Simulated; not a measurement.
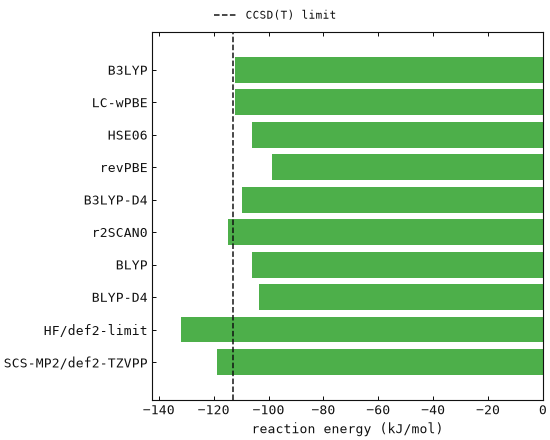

Electronic reaction energy of CH₃AlClFO (O[CH2][Al]([F])[Cl]) + NH₃ (N) → AlNH₂ClF ([NH2][Al]([F])[Cl]) + CH₄O (CO) (SMILES in brackets) at several levels (functionals in def2-TZVPP unless a basis is named), isolated molecules at PBE0-D4 triple-zeta geometries, minima by their frequencies, no zero-point or thermal terms. The line is frozen-core CCSD(T) at the basis limit (MP2 extrapolated from triple and quadruple zeta, plus CCSD(T) less MP2 in a smaller set). No dispersion term is added to B3LYP, LC-wPBE, HSE06, revPBE, r2SCAN0 and BLYP. The distance of SCS-MP2/def2-TZVPP to the limit includes basis error.

Q: What range do the values span, the line included?

A: From −131.9 kJ/mol (HF/def2-limit) to −98.9 kJ/mol (revPBE).

Q: Give the values.

A:
```csv
level,kJ/mol,less CCSD(T) limit
B3LYP,−112.1,0.9
LC-wPBE,−112.3,0.7
HSE06,−106.1,6.9
revPBE,−98.9,14.0
B3LYP-D4,−109.7,3.2
r2SCAN0,−114.7,−1.8
BLYP,−106.1,6.8
BLYP-D4,−103.5,9.4
HF/def2-limit,−131.9,−18.9
SCS-MP2/def2-TZVPP,−118.8,−5.9
CCSD(T) limit,−113.0,0.0
```

Known limits of this run: one conformer of each flexible molecule.
